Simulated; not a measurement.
**CaMgF4: the cell at several levels of theory**

Aim: relax CaMgF4 in the fluorite host structure with PBE, r2SCAN and PBEsol and see how far the functionals disagree on the cell. This is a trial cell built on a prototype, not taken from a measured structure, and it needn't be the compound's ground state.

Code: an electronic-structure code. PAW datasets, plane waves, zero pressure. Simulation only: spin-unpolarised, and no claim that this is the phase found in nature.

## 1. The cell

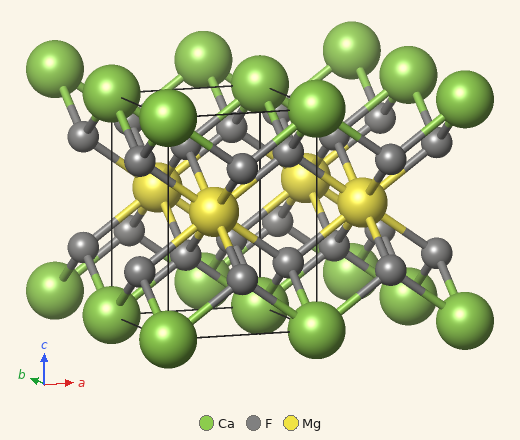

The cell seen slightly off an axis (calcium green, fluorine grey, magnesium yellow). 2×2×1 cells are drawn.

Coordinates:

Space group P4/mmm (No. 123). a = 3.714 Å, b = 3.714 Å, c = 5.253 Å, α = 90.00°, β = 90.00°, γ = 90.00°
```tsv
atom	site	symmetry	x	y	z
Ca	1a	4/mmm	0.0000	0.0000	0.0000
F	4i	2mm.	0.0000	0.5000	0.7500
Mg	1d	4/mmm	0.5000	0.5000	0.5000
```

## 2. Relaxing with PBE

Contents of input.yaml:

```yaml
crystal:
  lattice:
    - [3.71428047, 0.0, 0.0]
    - [0.0, 3.71428047, 0.0]
    - [0.0, 0.0, 5.25278582]
  atoms:
    - { symbol: Ca, position: [0.0, 0.0, 0.0] }
    - { symbol: F, position: [0.0, 0.5, 0.75] }
    - { symbol: F, position: [0.0, 0.5, 0.25] }
    - { symbol: Mg, position: [0.5, 0.5, 0.5] }
    - { symbol: F, position: [0.5, 0.0, 0.25] }
    - { symbol: F, position: [0.5, 0.0, 0.75] }
kpoints:
  mp_grid: { grid: [6, 6, 4] }
hamiltonian:
  xc: pbe
scf:
  occupations: { method: fermi_dirac, width: 0.02 }
relax:
  f_tol: 0.005
  cell: {}
output:
  write_density: true
  write_potential: true
  elf: true
  volumetric_format: npy
```

Launch:

```console
$ dft run input.yaml --threads 2 --pin off --max-ram 20275MiB --backend cpu --events-out ev --progress --plain --runs-dir out
```

Log:

```text
Engine: dft, x86_64-unknown-linux-gnu
Pseudopotentials: kind: paw
Pseudopotential: Ca, paw, valence charge 10, recommended cutoff 420 eV (normal), Ca.paw
Pseudopotential: F, paw, valence charge 7, recommended cutoff 420 eV (normal), F.paw
Pseudopotential: Mg, paw, valence charge 10, recommended cutoff 420 eV (normal), Mg.paw
Functional definition: PBE
  parameter kappa = 0.804
  parameter beta = 0.06672455060314922
  exchange = pbe_x(kappa = kappa, mu = beta*pi^2/3)
  correlation = pbe_c(beta = beta)
Crystal: 6 atoms, lattice volume = 72.467 Å³
Basis set: ecut = 420 eV, 1449 PW (Γ), exchange–correlation on 50×50×72 points (8 copies of the dense FFT grid, shifted against one another)
Bands: 30, of which v1, the nominal top of the filled ones, is band 24 counted from 1 (23 counted from 0)
Symmetry: 16 space group operations
Space group: P4/mmm (ITA 123), of the structure as read, at distance tolerance 4.2e-5 Å
k-points: 30 of 144
Non-local potential: Ca, projectors of the file, l = 0: 3, l = 1: 2, l = 2: 2
Non-local potential: F, projectors of the file, l = 0: 2, l = 1: 2, l = 2: 1
Non-local potential: Mg, projectors of the file, l = 0: 3, l = 1: 2, l = 2: 1
PAW form: soft (Blöchl's): semilocal exchange-correlation on the pseudo side does not see the compensation charge
PAW one-centre angular grid: Ca, 110 points (default); XC on 64 Gauss nodes
PAW one-centre angular grid: F, 110 points (default); XC on 64 Gauss nodes
PAW one-centre angular grid: Mg, 110 points (default); XC on 64 Gauss nodes
Initial density: superposition of atomic densities (neutral atoms: chi_scale 0, normalization atom), corrected by the library's trained network
Initial wavefunctions: pseudopotential atomic-orbital guess
Functional: x = pbe(κ = 0.804, μ = 0.2195149727645171), c = pbe(β = 0.06672455060314922)
SCF iter   1: F=—  HF=-6984.445437 eV  |F-HF|=—  |Δ(HF+E_count)|=         —  Δρ=1.37e-3  dr2=1.04e-3  ethr=1.77e-3  ⟨swp⟩=8.5  Hψ=4826  notcnv=0
preconditioner: auto → Resta (q_TF=auto, 2.547 Å⁻¹)  ε∞=3.3  [insulator: Δε(μ)=6.213 eV  Ē_g=17.902 eV  σ=0.020 eV  W_gap=1.00  n_scr=20 (ndim 8)  ℏωp=26.9 eV  f_vac=0.102  D(μ)=0.00/eV (n_scr^D=0)  ε∞_Penn≈3.3]
SCF iter   2: F=—  HF=-6984.446089 eV  |F-HF|=—  |Δ(HF+E_count)|=   6.51e-4  Δρ=6.37e-4  dr2=1.93e-4  ethr=2.16e-6  ⟨swp⟩=2.0  Hψ=1971  notcnv=0  defer=42
SCF iter   3: F=—  HF=-6984.446379 eV  |F-HF|=—  |Δ(HF+E_count)|=   2.91e-4  Δρ=3.07e-4  dr2=7.08e-5  ethr=4.02e-7  ⟨swp⟩=2.6  Hψ=1470  notcnv=0  defer=42
SCF iter   4: F=—  HF=-6984.446246 eV  |F-HF|=—  |Δ(HF+E_count)|=   1.33e-4  Δρ=6.19e-5  dr2=3.46e-6  ethr=1.48e-7  ⟨swp⟩=2.0  Hψ=1456  notcnv=0  defer=42
SCF iter   5: F=—  HF=-6984.446256 eV  |F-HF|=—  |Δ(HF+E_count)|=   9.56e-6  Δρ=1.97e-5  dr2=2.29e-7  ethr=7.21e-9  ⟨swp⟩=2.0  Hψ=1486  notcnv=0  defer=42
SCF iter   6: F=-6984.446256 eV  HF=-6984.446256 eV  |F-HF|=5.30e-8  |Δ(HF+E_count)|=   4.90e-7  Δρ=6.05e-6  dr2=3.11e-8  ethr=2.08e-10  ⟨swp⟩=8.0  Hψ=5639  notcnv=0
SCF 1 converged in 6 iterations: F = -6984.446256 eV  dr2 = 3.11e-8
relax step   1: F+E_penalty+E_count = -6984.44625639 eV  Δ(F+E_penalty+E_count) = +0.000e0 eV  max|allowed force component| = 1.051e0 eV/Å  Δτ_max = 0.0000 Å  P = +2.164 GPa  Ω = 72.467 Å³  (6 SCF iters, dr2 threshold 1.00e-7 eV, accepted)
Crystal: 6 atoms, lattice volume = 73.519 Å³
Initial density: handed on by an earlier stage of this run
Initial wavefunctions: those handed on with the density
iter 1 solved again at ethr=4.40e-5 eV; its pass at ethr=3.10e-3 eV (dr2=2.11e-2 eV) is discarded
SCF iter   1: F=—  HF=-6984.627201 eV  |F-HF|=—  |Δ(HF+E_count)|=         —  Δρ=9.10e-3  dr2=2.05e-2  ethr=4.40e-5  ⟨swp⟩=1.7  Hψ=4178  notcnv=0
preconditioner: auto → Resta (q_TF=auto, 2.541 Å⁻¹)  ε∞=3.3  [insulator: Δε(μ)=6.185 eV  Ē_g=17.645 eV  σ=0.020 eV  W_gap=1.00  n_scr=20 (ndim 8)  ℏωp=26.7 eV  f_vac=0.108  D(μ)=0.00/eV (n_scr^D=0)  ε∞_Penn≈3.3]
SCF iter   2: F=—  HF=-6984.623141 eV  |F-HF|=—  |Δ(HF+E_count)|=   4.06e-3  Δρ=4.69e-3  dr2=5.12e-3  ethr=4.27e-5  ⟨swp⟩=3.4  Hψ=1576  notcnv=0
SCF iter   3: F=—  HF=-6984.622314 eV  |F-HF|=—  |Δ(HF+E_count)|=   8.27e-4  Δρ=6.02e-4  dr2=1.66e-4  ethr=1.07e-5  ⟨swp⟩=2.0  Hψ=1576  notcnv=0  defer=1
SCF iter   4: F=—  HF=-6984.621810 eV  |F-HF|=—  |Δ(HF+E_count)|=   5.04e-4  Δρ=4.01e-4  dr2=7.05e-5  ethr=3.46e-7  ⟨swp⟩=2.0  Hψ=1467  notcnv=0  defer=1
SCF iter   5: F=—  HF=-6984.621792 eV  |F-HF|=—  |Δ(HF+E_count)|=   1.73e-5  Δρ=6.94e-5  dr2=1.89e-6  ethr=1.47e-7  ⟨swp⟩=2.0  Hψ=1442  notcnv=0  defer=1
SCF iter   6: F=-6984.621795 eV  HF=-6984.621795 eV  |F-HF|=1.87e-7  |Δ(HF+E_count)|=   2.36e-6  Δρ=9.40e-6  dr2=8.61e-8  ethr=1.25e-9  ⟨swp⟩=8.4  Hψ=5865  notcnv=0
SCF 2 converged in 6 iterations: F = -6984.621795 eV  dr2 = 8.61e-8
relax step   2: F+E_penalty+E_count = -6984.62179502 eV  Δ(F+E_penalty+E_count) = -1.755e-1 eV  max|allowed force component| = 4.902e-2 eV/Å  Δτ_max = 0.0874 Å  P = -0.591 GPa  Ω = 73.519 Å³  energy of the carried Pulay correction = -4.259e-3 eV  (6 SCF iters, dr2 threshold 6.00e-7 eV, accepted)
Crystal: 6 atoms, lattice volume = 73.203 Å³
Basis set: ecut = 420 eV, 1433 PW (Γ), exchange–correlation on 50×50×72 points (8 copies of the dense FFT grid, shifted against one another)
iter 1 solved again at ethr=9.51e-7 eV; its pass at ethr=3.10e-3 eV (dr2=4.56e-4 eV) is discarded
SCF iter   1: F=—  HF=-6984.627892 eV  |F-HF|=—  |Δ(HF+E_count)|=         —  Δρ=1.41e-3  dr2=4.24e-4  ethr=9.51e-7  ⟨swp⟩=2.4  Hψ=4956  notcnv=0
preconditioner: auto → Resta (q_TF=auto, 2.543 Å⁻¹)  ε∞=3.3  [insulator: Δε(μ)=6.149 eV  Ē_g=17.588 eV  σ=0.020 eV  W_gap=1.00  n_scr=20 (ndim 8)  ℏωp=26.8 eV  f_vac=0.104  D(μ)=0.00/eV (n_scr^D=0)  ε∞_Penn≈3.3]
SCF iter   2: F=—  HF=-6984.627471 eV  |F-HF|=—  |Δ(HF+E_count)|=   4.21e-4  Δρ=7.62e-4  dr2=1.42e-4  ethr=8.82e-7  ⟨swp⟩=1.0  Hψ=901  notcnv=0
SCF iter   3: F=—  HF=-6984.627566 eV  |F-HF|=—  |Δ(HF+E_count)|=   9.45e-5  Δρ=1.08e-4  dr2=5.20e-6  ethr=2.95e-7  ⟨swp⟩=2.0  Hψ=1411  notcnv=0
SCF iter   4: F=—  HF=-6984.627569 eV  |F-HF|=—  |Δ(HF+E_count)|=   3.26e-6  Δρ=5.15e-5  dr2=1.41e-6  ethr=1.25e-9  ⟨swp⟩=8.9  Hψ=6980  notcnv=0
SCF iter   5: F=-6984.627570 eV  HF=-6984.627570 eV  |F-HF|=1.74e-7  |Δ(HF+E_count)|=   7.57e-7  Δρ=1.25e-5  dr2=1.23e-7  ethr=1.25e-9  ⟨swp⟩=8.2  Hψ=5687  notcnv=0
SCF 3 converged in 5 iterations: F = -6984.627570 eV  dr2 = 1.23e-7
relax step   3: F+E_penalty+E_count = -6984.62756990 eV  Δ(F+E_penalty+E_count) = -5.775e-3 eV  max|allowed force component| = 6.979e-3 eV/Å  Δτ_max = 0.0005 Å  P = -0.243 GPa  Ω = 73.203 Å³  energy of the carried Pulay correction = -2.985e-3 eV  (5 SCF iters, dr2 threshold 6.00e-7 eV, accepted)
[... 8 lines left out ...]
relax step   4: F+E_penalty+E_count = -6984.62909373 eV  Δ(F+E_penalty+E_count) = -1.524e-3 eV  max|allowed force component| = 1.515e-4 eV/Å  Δτ_max = 0.0005 Å  P = -0.083 GPa  Ω = 73.104 Å³  energy of the carried Pulay correction = -2.588e-3 eV  (4 SCF iters, dr2 threshold 6.00e-7 eV, accepted)
[... 8 lines left out ...]
relax step   5: F+E_penalty+E_count = -6984.62934227 eV  Δ(F+E_penalty+E_count) = -2.485e-4 eV  max|allowed force component| = 3.937e-5 eV/Å  Δτ_max = 0.0000 Å  P = -0.004 GPa  Ω = 73.047 Å³  energy of the carried Pulay correction = -2.356e-3 eV  (4 SCF iters, dr2 threshold 2.55e-8 eV, accepted)
[... 10 lines left out ...]
relax step   6: F+E_penalty+E_count = -6984.63223140 eV  Δ(F+E_penalty+E_count) = -2.889e-3 eV  max|allowed force component| = 8.356e-5 eV/Å  Δτ_max = 0.0000 Å  P = +0.074 GPa  Ω = 73.047 Å³  stress off target by 1.68e-1 GPa  SCF on the basis re-selected at this cell (its energy is not comparable with the rows above)  (6 SCF iters)
[... 9 lines left out ...]
relax step   7: F+E_penalty+E_count = -6984.63205530 eV  Δ(F+E_penalty+E_count) = +1.761e-4 eV  max|allowed force component| = 1.440e-4 eV/Å  Δτ_max = 0.0001 Å  P = +0.005 GPa  Ω = 73.099 Å³  energy of the carried Pulay correction = -2.059e-4 eV  (4 SCF iters, dr2 threshold 7.04e-8 eV, accepted)
iter 1 solved again at ethr=9.15e-8 eV; its pass at ethr=3.10e-3 eV (dr2=4.39e-5 eV) is discarded
SCF iter   1: F=—  HF=-6984.632730 eV  |F-HF|=—  |Δ(HF+E_count)|=         —  Δρ=1.80e-5  dr2=4.15e-8  ethr=9.15e-8  ⟨swp⟩=3.0  Hψ=7307  notcnv=0
preconditioner: auto → Resta (q_TF=auto, 2.544 Å⁻¹)  ε∞=3.3  [insulator: Δε(μ)=6.182 eV  Ē_g=17.608 eV  σ=0.020 eV  W_gap=1.00  n_scr=20 (ndim 8)  ℏωp=26.8 eV  f_vac=0.105  D(μ)=0.00/eV (n_scr^D=0)  ε∞_Penn≈3.3]
SCF iter   2: F=—  HF=-6984.632217 eV  |F-HF|=—  |Δ(HF+E_count)|=   5.13e-4  Δρ=8.12e-6  dr2=1.84e-8  ethr=8.65e-11  ⟨swp⟩=3.0  Hψ=1988  notcnv=0
SCF iter   3: F=—  HF=-6984.632218 eV  |F-HF|=—  |Δ(HF+E_count)|=   3.58e-7  Δρ=3.97e-6  dr2=4.73e-9  ethr=3.84e-11  ⟨swp⟩=2.0  Hψ=1194  notcnv=0
SCF iter   4: F=—  HF=-6984.632218 eV  |F-HF|=—  |Δ(HF+E_count)|=   1.00e-7  Δρ=9.70e-7  dr2=6.99e-10  ethr=9.85e-12  ⟨swp⟩=2.5  Hψ=1498  notcnv=0
SCF iter   5: F=—  HF=-6984.632218 eV  |F-HF|=—  |Δ(HF+E_count)|=  1.22e-10  Δρ=5.45e-7  dr2=8.21e-11  ethr=1.46e-12  ⟨swp⟩=2.0  Hψ=1269  notcnv=0
SCF iter   6: F=-6984.632218 eV  HF=-6984.632218 eV  |F-HF|=1.46e-11  |Δ(HF+E_count)|=   1.21e-9  Δρ=1.12e-7  dr2=3.59e-12  ethr=1.00e-12  ⟨swp⟩=5.7  Hψ=3860  notcnv=0
SCF 8 converged in 6 iterations: F = -6984.632218 eV  dr2 = 3.59e-12
relax step   8: F+E_penalty+E_count = -6984.63221764 eV  Δ(F+E_penalty+E_count) = -1.623e-4 eV  max|allowed force component| = 1.781e-4 eV/Å  Δτ_max = 0.0000 Å  P = +0.008 GPa  Ω = 73.099 Å³  stress off target by 1.53e-2 GPa  SCF on the basis re-selected at this cell (its energy is not comparable with the rows above)  (6 SCF iters)
basis re-selected at this cell: Δ(F+E_penalty+E_count) = -1.623e-4 eV, ΔP = +0.003 GPa vs the last step (what re-selecting the basis moved, of the pressure what is left beyond the Pulay correction that the steps carried, after the strain that the cell walked since its last selection, with what the two solves' SCF thresholds leave and, on support functions, any second-order correction that the steps lacked; it is no measure of the basis error at this ecutwfc). This SCF's stress stands 1.53e-2 GPa from its target on what of the cell is left free (relax.cell.stress_tol is 5.00e-2 GPa) and its largest allowed force component is 1.78e-4 eV/Å (relax.f_tol is 5.00e-3 eV/Å): within both
SCF converged after 6 iterations
Free energy (F): -6984.632218 eV
Harris-Foulkes:  -6984.632218 eV  (|F-HF|=1.46e-11)
Internal energy: -6984.632218 eV  (E = F + TS)
E sigma→0 (E₀):  -6984.632218 eV
Fermi energy:    6.505519 eV
--- Per-component energies (eV) ---
  E_band       = -585.438093
  E_kinetic    = 1186.490539
  E_local      = -4363.036632  (includes V_loc(G=0)·N_el)
  E_nonlocal   = 451.833629
  E_hartree    = 1560.486900
  E_xc         = -489.063477
  E_vxc        = -622.425849  (∫ρ·V_xc dr)
  E_paw        = -1954.255247  (= ΣΔE_a)
  E_vpaw       = -359.281810  (= ΣTr[D̂ρ^β])
  E_aug_tail   = 0.008285  (compensation charges beyond the density's cutoff)
  E_ewald      = -3377.096215
  E_smearing   = -0.000000  (= −TS)
  E_closure    = 0.000000  (closes the sum)
  Σ components = -6984.632218   (vs F -6984.632218, Δ=0.00e0)
--- Forces (eV/Å), atoms counted from 1 ---
  atom   1  Ca    -0.00000000     0.00000000     0.00000000
  atom   2  F      0.00000000     0.00000000     0.00017813
  atom   3  F      0.00000000     0.00000000    -0.00017813
  atom   4  Mg     0.00000000    -0.00000000     0.00000000
  atom   5  F      0.00000000     0.00000000    -0.00017813
  atom   6  F      0.00000000     0.00000000     0.00017813
  max |Σ_I F_I| component: 1.04e-17 eV/Å
--- Stress (GPa, compression-positive) ---
        0.003845       0.000000       0.000000
        0.000000       0.003845       0.000000
        0.000000       0.000000       0.015323
  P = ⅓ Tr σ = 0.0077 GPa (0.077 kbar)
--- Band table (eV; the first three rows and the last of 30) ---
  k-point 0: bands = ["-68.8339", "-35.6039", "-35.5787", "-35.5787", "-32.6435", "-17.0932", "-17.0163", "-16.3134", "-15.9263", "-13.6720", "-13.6720", "-13.1445", "-0.0266", "0.9634", "0.9634", "1.0764", "1.0899", "1.0899", "2.9335", "2.9603", "2.9603", "3.0308", "3.0308", "3.3291", "9.5944", "11.8113", "13.0510", "13.3770", "14.5048", "14.5048"]
  k-point 1: bands = ["-68.8339", "-35.6039", "-35.5786", "-35.5786", "-32.6434", "-17.2575", "-16.8340", "-16.2686", "-15.9755", "-13.6718", "-13.6718", "-13.1724", "0.3008", "0.7995", "0.7995", "1.2611", "1.2611", "1.3607", "2.4249", "2.8923", "2.8923", "2.9582", "3.1016", "3.1016", "10.1445", "11.8769", "13.0615", "13.5159", "13.7321", "14.4494"]
  k-point 2: bands = ["-68.8339", "-35.6039", "-35.5786", "-35.5786", "-32.6433", "-17.3347", "-16.7384", "-16.1986", "-16.0500", "-13.6715", "-13.6715", "-13.2006", "0.7129", "0.7129", "0.9056", "1.3549", "1.3549", "1.6564", "1.9598", "2.2750", "2.8498", "2.8498", "3.1450", "3.1450", "11.2533", "11.4016", "12.8985", "13.0721", "13.6517", "14.3957"]
  k-point 29: bands = ["-68.8337", "-35.6021", "-35.5832", "-35.5832", "-32.6091", "-16.7564", "-16.7564", "-16.5932", "-16.5932", "-13.6901", "-13.2834", "-13.2834", "-0.1319", "0.1720", "0.8502", "0.8994", "1.4225", "1.4225", "2.4883", "2.4883", "3.0916", "3.1873", "3.2607", "3.2625", "11.4336", "13.3825", "13.3825", "13.4466", "14.3262", "14.8929"]
--- Relaxed structure (6 steps of the walk, 6 accepted, 2 SCFs on fresh bases) ---
  F+E_penalty+E_count = -6984.63221764 eV   max|allowed force component| = 1.781e-4 eV/Å   (the final SCF, on the basis selected at the relaxed cell)
  cell:  # Å, volume = 73.0989 Å³
    - [3.708327830242792, 9.048208982445302e-35, 0.0]
    - [9.048208982445302e-35, 3.708327830242792, 0.0]
    - [0.0, 0.0, 5.315627471819473]
  atoms:
    - { symbol: Ca, position: [8.92489619221161e-34, 1.7300890001166688e-35, 1.7200431187666186e-21] }
    - { symbol: F, position: [-1.7067960945541223e-34, 0.5, 0.733525494187949] }
    - { symbol: F, position: [-7.410519752304609e-34, 0.5, 0.26647450581205095] }
    - { symbol: Mg, position: [0.5, 0.5, 0.5] }
    - { symbol: F, position: [0.5, 4.3226906627305254e-35, 0.26647450581205095] }
    - { symbol: F, position: [0.5, 3.0263898314235974e-35, 0.733525494187949] }
```

It took 8.5 s on 2 threads of AMD EPYC 7R13 (Zen 3), shared host; peak memory 0.6 GiB.

The steps:

| step | energy change (meV/atom) | largest force (eV/Å) | pressure (GPa) | volume (Å³/atom) |
| --- | --- | --- | --- | --- |
| 1 | 0.0 | 1.0505 | 2.16 | 12.078 |
| 2 | -29.3 | 0.0490 | -0.59 | 12.253 |
| 3 | -30.2 | 0.0070 | -0.24 | 12.200 |
| 4 | -30.5 | 0.0002 | -0.08 | 12.184 |
| 5 | -30.5 | 0.0000 | 0.00 | 12.174 |
| 6 | -31.0 | 0.0001 | 0.07 | 12.174 |
| 7 | -31.0 | 0.0001 | 0.00 | 12.183 |
| 8 | -31.0 | 0.0002 | 0.01 | 12.183 |

Step 6 solves the same cell on a plane-wave basis chosen anew, so the energy can jump there without a move.

The table lists every geometry solved, with passes on a fresh basis, whose energies don't compare exactly with the rows above.

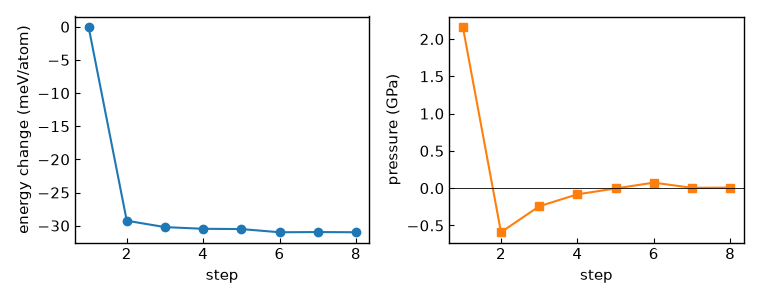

Energy and pressure along the relaxation.

|  | before | after | change |
| --- | --- | --- | --- |
| a (Å) | 3.714 | 3.708 | -0.16 % |
| c (Å) | 5.253 | 5.316 | +1.20 % |
| volume (Å³/atom) | 12.078 | 12.183 | +0.87 % |
| shortest distance (Å) | 2.275 | 2.231 | -1.90 % |
| space group | P4/mmm | P4/mmm | same |

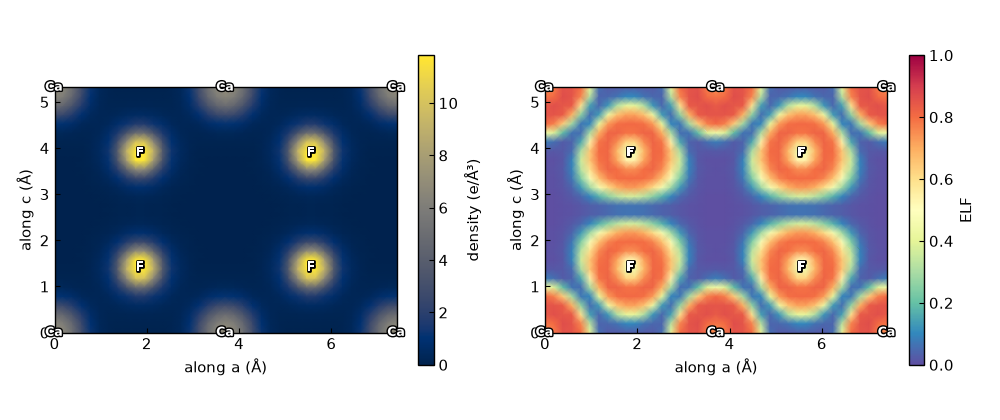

Density (left) and ELF (right) in a lattice plane of the grid's cell (edges 3.71 and 5.32 Å, at 0.000 of the third edge), which holds Ca and F. Only atoms in the plane are labelled; the density scale stops at 11.83 e/Å³. Both are smooth fields of the valence electrons: close to the nuclei they are not physical.

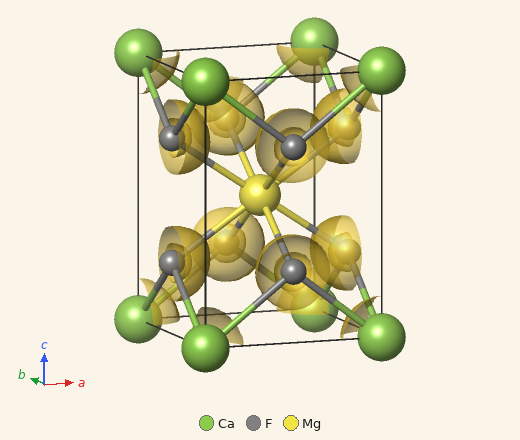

Surface of ELF = 0.76, drawn in one cell.

The highest ELF values outside the cores: 0.82 in the shell around F, 0.5 Å from F.

(Part 1 of 3 ends here.)
